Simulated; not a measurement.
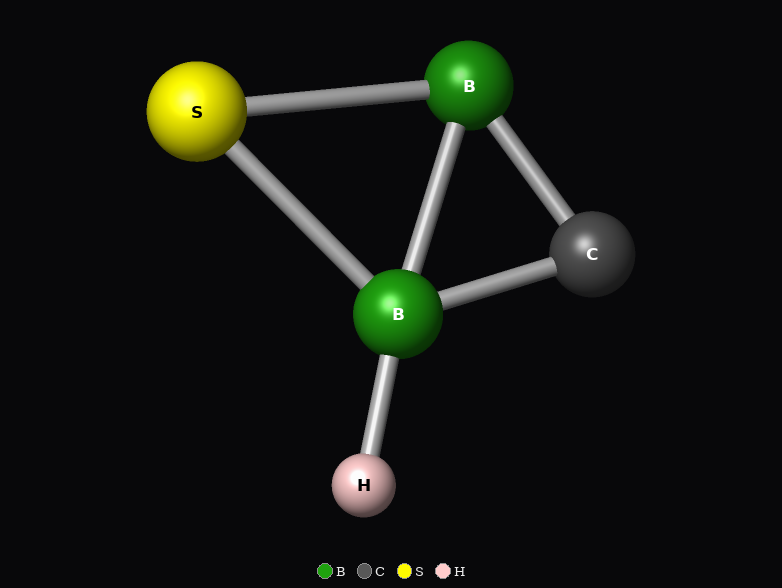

Starting geometry of the run.

The calculation was set up as follows.

```yaml
crystal:
  periodic: [false, false, false]
  atoms:
    - {symbol: B, position_ang: [0.617303, 0.192071, 0.750667]}
    - {symbol: C, position_ang: [0.779944, -1.166226, 0.852097]}
    - {symbol: B, position_ang: [-0.280021, -0.950201, 0.008585]}
    - {symbol: S, position_ang: [-0.857092, 0.811799, -0.213098]}
    - {symbol: H, position_ang: [-0.721985, -1.833815, -0.579968]}
basis:
  gaussian: {orbitals: def2-SVP}
total_charge: 1
hamiltonian: {xc: pbe, dispersion: d4}
relax: {f_tol: 0.03, max_steps: 250}
```

Command:

```sh
dft run in.yaml --threads 2 --pin off --events-out ev --progress --plain --max-ram 4352MiB
```

Output (its end):

```
mean field -13215.00286254 eV, -485.6423977476 hartree, gradient 1.9e-5 eV, S^2 0.000000; 1 other end points of the search recorded, 0 dependent functions left out
the calculation of the forces begins
reference -13215.00289006 eV, -485.6423987591 hartree; 16, 16 occupied and 49, 49 virtual orbitals, 729 factors
Total energy: -13215.10295606 eV, -485.6460761168 hartree
Atom 0 at     0.762613     0.278112     0.463980 Å, force     0.010187     0.010369    -0.005581 eV/Å
Atom 1 at     0.637335    -0.989902     1.167336 Å, force    -0.023790    -0.000855    -0.017664 eV/Å
Atom 2 at    -0.285380    -1.143981    -0.025881 Å, force     0.002541     0.004620     0.013189 eV/Å
Atom 3 at    -0.821827     0.811431     0.049093 Å, force     0.005516    -0.010335     0.009082 eV/Å
Atom 4 at    -0.754592    -1.902031    -0.836245 Å, force     0.005545    -0.003799     0.000974 eV/Å
Dipole moment:     0.284985     0.008719    -0.257684 e Å
```

Timing: the run behind this (5 atoms in its input) took 11 s on 2 threads of Arm Neoverse V2. The host was shared with other jobs. The program was a development build.
